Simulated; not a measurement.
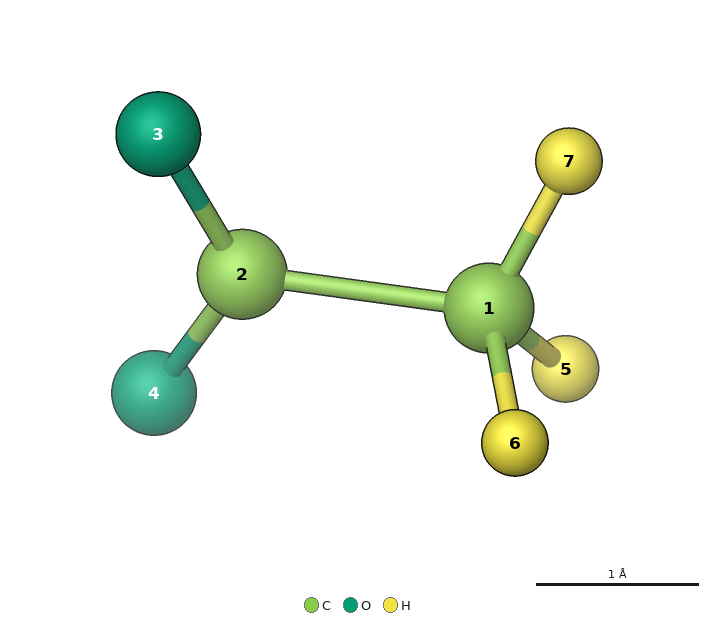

Figure made from data computed with an electronic-structure code.

Orthographic view. Distant atoms are faded towards the background colour. The species has charge −1 and is a spin singlet. Geometry: relaxed with PBE0-D4/def2-TZVPD with one coordinate held away from its value at the minimum.

Give the geometry as a Z-matrix, atoms in numerical order, with these reference atoms: 2 to 1; 3 to 2, 1; 4 to 2, 3, 1; 5 to 1, 2, 4; 6 to 1, 5, 2; 7 to 1, 5, 6.

```
C  
C    1   1.548
O    2   1.249   1   115.5
O    2   1.249   3   128.9   1   178.9
H    1   1.092   2   111.9   4    27.5
H    1   1.193   5   106.8   2   118.1
H    1   1.093   5   111.2   6   116.1
```

Run time: the run behind this (7 atoms in its input) needed 1.9 min (wall time) on 2 threads (processor not recorded). The program was a development build.
